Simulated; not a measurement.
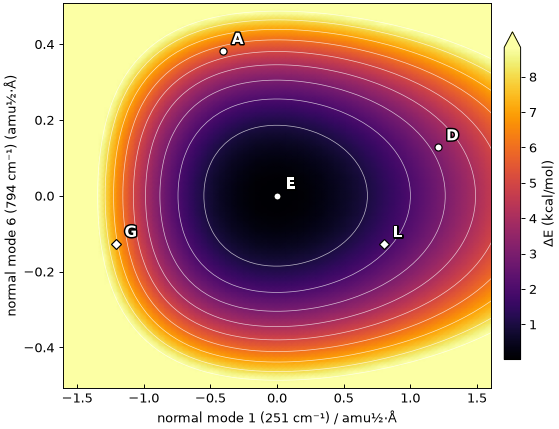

CH2OS2, SMILES OSC=S. 
- First axis: normal mode 1 (251 cm⁻¹). Second axis: normal mode 6 (794 cm⁻¹).
- Nothing is relaxed (straight displacements along the two mass-weighted modes).
- The scan uses a 9 × 9 grid; 45 points were computed and 36 follow by symmetry.
- Points are written as (first, second).
- Energies: kcal/mol, counted from the relaxed molecule at the same level.
- These are results of RKS r2SCAN-D4/def2-SVP, not measurements.

The picture shows a smooth colour map with a few white contour lines, one colour for all values above the top of the scale, lettered points. Between grid points the surface is interpolated.

### Is E the lowest point of the computed grid?

Yes. E, at (0.00 amu½·Å, 0.000 amu½·Å), has the lowest energy of the grid.

### Rank the lettered points by energy, lowest first.

E (0.0 kcal/mol), L (1.8 kcal/mol), D (3.2 kcal/mol), A (5.5 kcal/mol), G (7.1 kcal/mol).

Timing: the run behind this (6 atoms in its input) needed 8.5 min on one thread of Arm Neoverse V2. Command: `dft run input.yaml --threads 1 --pin off --max-ram 2560MiB --backend cpu --events-out ev --progress --plain --runs-dir out`. The host was shared, and the program was a development build.
